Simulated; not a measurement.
# States layer by layer in Cl-SiSi-Cl chair bilayer

The density of states of Cl-SiSi-Cl chair bilayer, projected onto the atoms of each layer (PBE-D3(BJ), 18 × 18 k-points in the plane). Symbols along the top name the layers, the dashed line is the valence edge. The brightest or darkest 1 % of values share one colour.

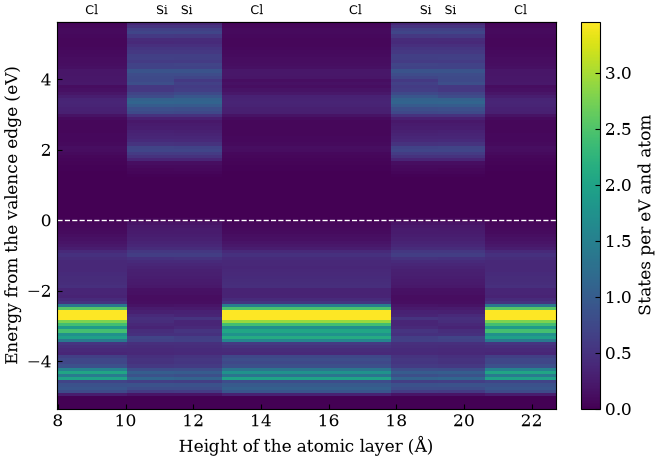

On this mesh of k-points the gap is 1.21 eV, and no layer has states in it. In the top 1 eV of the valence band the Si layers at 11.1, 11.8, 18.9 and 19.6 Å have the most states per atom (0.32 per eV), in the lowest 1 eV of the conduction band the Si layers at 11.1, 11.8, 18.9 and 19.6 Å (0.31). The sheet is a model: the run doesn't tell whether it can be made.

Values given without a source come from calculations.

Cost of the run (SCF, bands and DOS, PBE-D3(BJ), SiCl, 8 atoms, k-mesh 18×18×1, cutoff 420 eV): 81 s of wall time on 4 threads of Intel Xeon Platinum 8259CL at 2.50GHz (Skylake/Cascade Lake), shared host.
